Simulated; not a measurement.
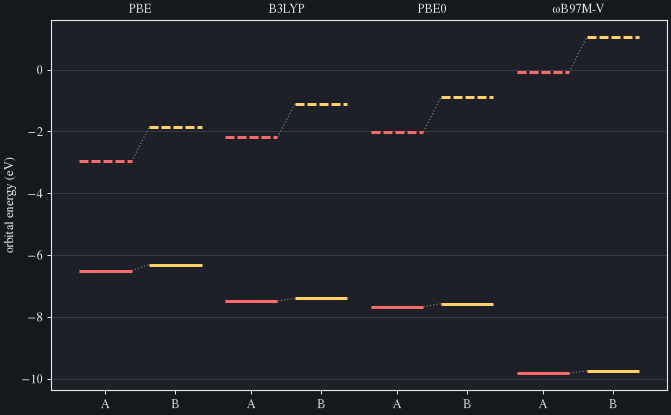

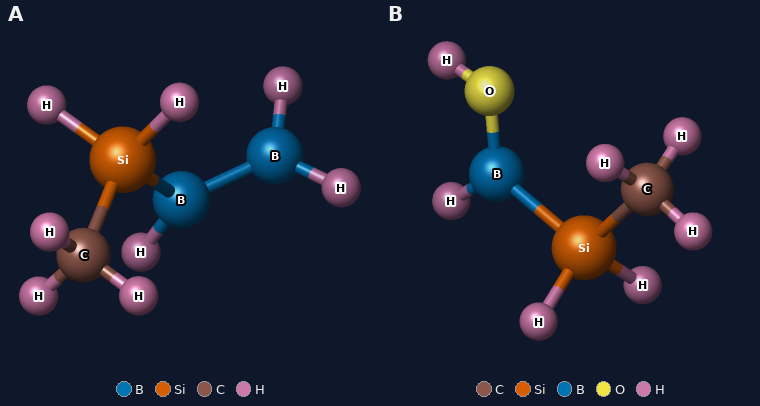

One change: A, CH₈B₂Si (SMILES BB[SiH2]C), becomes B, CH₇BOSi (SMILES C[SiH2]BO). BH₂ on B is replaced by OH. HOMO (solid) and LUMO (dashed) computed in def2-TZVPP at PBE0-D4/def2-TZVP geometries, both minima by their frequencies, gas phase. Empty levels above zero depend strongly on the basis.

What does the change do to HOMO and LUMO?

Answer. PBE: the HOMO rises by 0.19 eV, the LUMO rises by 1.10 eV, and the separation goes from 3.53 to 4.45 eV. B3LYP: the HOMO rises by 0.09 eV, the LUMO rises by 1.08 eV, and the separation goes from 5.30 to 6.29 eV. PBE0: the HOMO rises by 0.10 eV, the LUMO rises by 1.12 eV, and the separation goes from 5.66 to 6.68 eV. ωB97M-V: the HOMO rises by 0.07 eV, the LUMO rises by 1.13 eV, and the separation goes from 9.75 to 10.81 eV.

Do the functionals agree on the effect?

Answer. They agree on the direction for both levels; the HOMO shift lies between 0.07 and 0.19 eV and the LUMO shift between 1.08 and 1.13 eV, while the separations themselves differ by up to 6.4 eV between functionals.

Known limits of this run: one conformer of each flexible molecule.
